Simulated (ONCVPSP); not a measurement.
**Run report: Te, pseudopotential generation**

- system: tellurium (Te, Z = 52), core [Kr] 4d10, reference valence 5s2 5p4, valence charge 6.
- method: ONCV potential, Wu-Cohen, fully relativistic, made with ONCVPSP 4.0.1

**Input**
```
# ATOM AND REFERENCE CONFIGURATION
# atsym  z   nc   nv     iexc    psfile
  Te 52.00    9    2  -118130      upf
#
#   n    l    f
    1    0    2.00
    2    0    2.00
    2    1    6.00
    3    0    2.00
    3    1    6.00
    3    2   10.00
    4    0    2.00
    4    1    6.00
    4    2   10.00
    5    0    2.00
    5    1    4.00
#
# PSEUDOPOTENTIAL AND OPTIMIZATION
# lmax
    2
#
#   l,   rc,      ep,       ncon, nbas, qcut
    0    1.75    0.00    4    7    4.70
    1    2.25    0.00    4    7    3.00
    2    2.40    0.19    4    8    4.50
#
# LOCAL POTENTIAL
# lloc, lpopt,  rc(5),   dvloc0
    4    5    1.30    0.00
#
# VANDERBILT-KLEINMAN-BYLANDER PROJECTORs
# l, nproj, debl
    0    2    1.30
    1    2    0.50
    2    2    2.70
#
# MODEL CORE CHARGE
# icmod, fcfact, rcfact
    4    0.55    0.00
#
# LOG DERIVATIVE ANALYSIS
# epsh1, epsh2, depsh
   -2.00    5.00    0.02
#
# OUTPUT GRID
# rlmax, drl
    6.00    0.01
#
# TEST CONFIGURATIONS
# ncnf
    4
# nvcnf
#   n    l    f
    2
    5    0    2.00
    5    1    3.00
#
    2
    5    0    2.00
    5    1    2.00
#
    2
    5    0    2.00
    5    1    1.00
#
    2
    5    0    1.00
    5    1    5.00
#
```

Command:
```bash
oncvpspr.x < Te.dat > Te.out
```

**Log (extracts)**
```
ONCVPSP  (Optimized Norm-Conservinng Vanderbilt PSeudopotential)
relativistic version 4.0.1

#   n    l    f        energy (Ha)
    1    0    2.00    -1.1613803D+03
    2    0    2.00    -1.7803580D+02
    2    1    6.00    -1.5674564D+02    -1.6683434D+02
    3    0    2.00    -3.5423147D+01
    3    1    6.00    -2.8934407D+01    -3.0814216D+01
    3    2   10.00    -2.0399904D+01    -2.0792998D+01
    4    0    2.00    -6.0287622D+00
    4    1    6.00    -4.0861470D+00    -4.4442639D+00
    4    2   10.00    -1.5046177D+00    -1.5586286D+00
    5    0    2.00    -5.5655565D-01
    5    1    4.00    -2.1014215D-01    -2.3972718D-01

Reference configufation results
  iterations    26
  all-electron total energy (Ha)   -6.79602880D+03

Begin loop to  construct optimized pseudo wave functions
and semi-local pseudopoentials for all angular momenta

   Wellstate for l =  0  n =  6 kap= -1
     eigenvalue =   0.7434
     asymptotic potential =   1.2434
     half-point radius =  3.5346

Calculating optimized projector #   1

 for l=   0

    Fraction of norm inside rc  0.346111
    Optimizing pswf for qcut=   4.71 a_B^-1,  ecut=  11.07 Ha
    Residual kinetic energy error=  7.09D-05 Ha
 ERROR pspot:  first pseudo wave function has node,          program will stop
 ERROR pspot: try changing psp parameters for this l
```

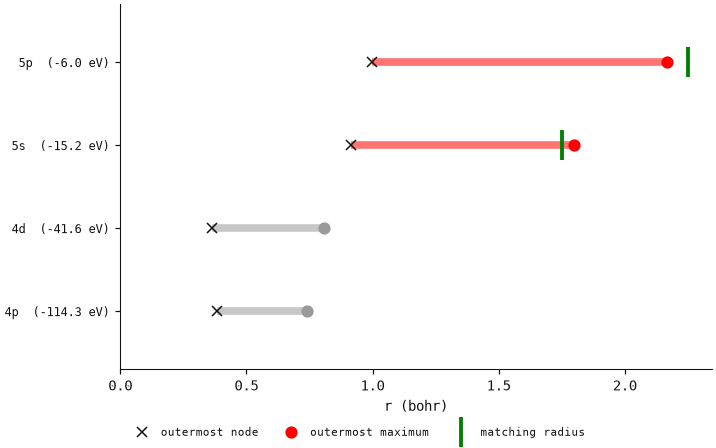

Figure 1. Outer shells of the all-electron reference atom: each bar runs from the outermost node (or the nucleus) to the outermost maximum of u(r); the tick is the radius chosen for the pseudo-wave. Shells without a tick have no pseudo-wave of their own. Levels, nodes and maxima are from ld1.x, scalar-relativistic.

- Radii against the shells: 5s: 1.75 bohr, between node and maximum; 5p: 2.25 bohr, outside the maximum.

**Outcome**

```
quantity                      value
 outcome        ended with an error
hardware  1 CPU thread, shared host
```

**Diagnosis**

The generator stopped with the message “ERROR pspot: first pseudo wave function has node, program will stop”. In words: the optimised pseudo-wave of the first projector has a node, so the radial equation cannot be inverted for a potential. It was at work on the s channel when it stopped.

Run time: the ONCVPSP run behind this lasted 0.3 s of wall time on one thread (processor not recorded).
